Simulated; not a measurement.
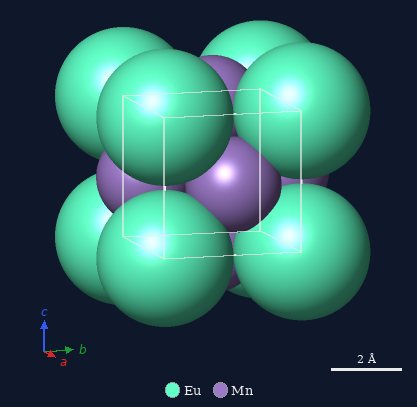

Crystal structure, space-filling style, seen slightly off an axis. The lines enclose the conventional unit cell; boundary atoms appear with their images.

EuMn₃, Cu₃Au (L1₂) type, space group Pm-3m (No. 221), a = 4.126 Å, b = 4.126 Å, c = 4.126 Å, α = 90.00°, β = 90.00°, γ = 90.00°. Origin of the cell: a structure type filled with these elements by a generator (whether the compound takes this form wasn't checked). The cell was then set to another volume. It was run through an electronic-structure code as a DFT input.

This one geometry was computed with an electronic-structure code (DFT, plane waves, PAW) at five levels of theory: PBE, PBEsol, PBE with spin-orbit coupling, r2SCAN and LDA.

Question: Which level gives the highest pressure at this volume, and what does that say about its equilibrium volume?

Answer: Highest: r2SCAN (3.3 GPa), which points to the largest equilibrium volume. Lowest, with the smallest volume: LDA (-9.9 GPa). Levels within 0.5 GPa of each other can't be told apart.

Question: How does the band gap change with the level of theory?

Answer: All levels give a metal.

Question: Collect the results in a table.

Answer:
| level | cutoff (eV) | k-mesh of the run's cell | gap (eV) | pressure (GPa) | absolute moment (μB/atom) |
| --- | --- | --- | --- | --- | --- |
| PBE | 420 | 8×8×8 | metal | 0.0 | 4.32 |
| PBEsol | 420 | 8×8×8 | metal | -5.1 | 4.30 |
| PBE with spin-orbit coupling | 420 | 8×8×8 | metal | -0.3 | 4.30 |
| r2SCAN | 500 | 8×8×8 | metal | 3.3 | 4.62 |
| LDA | 420 | 8×8×8 | metal | -9.9 | 4.23 |

Gaps are taken on the k-mesh, the band path or extra points of each run.

Wall-clock times with 4 atoms in the input: LDA single point, 12 s; PBEsol single point, 16 s; PBE single point, 18 s; r2SCAN single point, 44 s; PBE single point with spin-orbit coupling, 4.5 min. They ran on 2 threads of Arm Neoverse V1. Launch command: `dft run input.yaml --threads 2 --pin off --max-ram 2662MiB --backend cpu --events-out ev --progress --plain --runs-dir out`. Each time covers all that its run computed. The hosts were shared with other jobs. The program was a development build.
